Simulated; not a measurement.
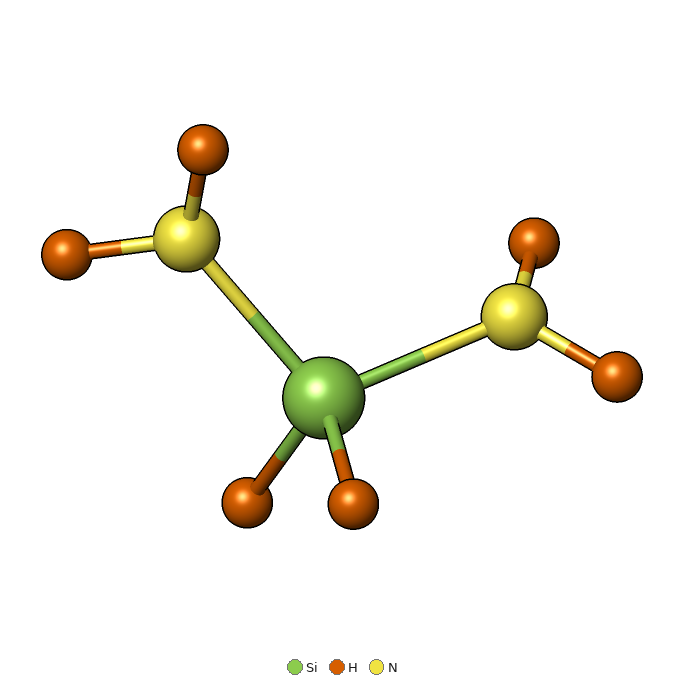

Harmonic vibrations computed with RKS PBE0-D4/def2-TZVP at a stationary point of the same level.

### Is this a minimum or a saddle point?

A minimum: no imaginary frequency, and the lowest mode lies at 208 cm⁻¹.

### How many vibrational modes are there, and where do they lie?

21 modes: 208, 254, 335, 349, 423, 600, 682, 813, 821, 889, 901, 982, 987, 1574, 1577, 2173, 2188, 3612, 3613, 3712, 3713 cm⁻¹.

Cost: the PBE0-D4/def2-TZVP vibrational analysis behind this (9 atoms in its input) took 25 s of wall time on 8 threads of Arm Neoverse V1. The host was shared, so the time is rough. The program was a development build.
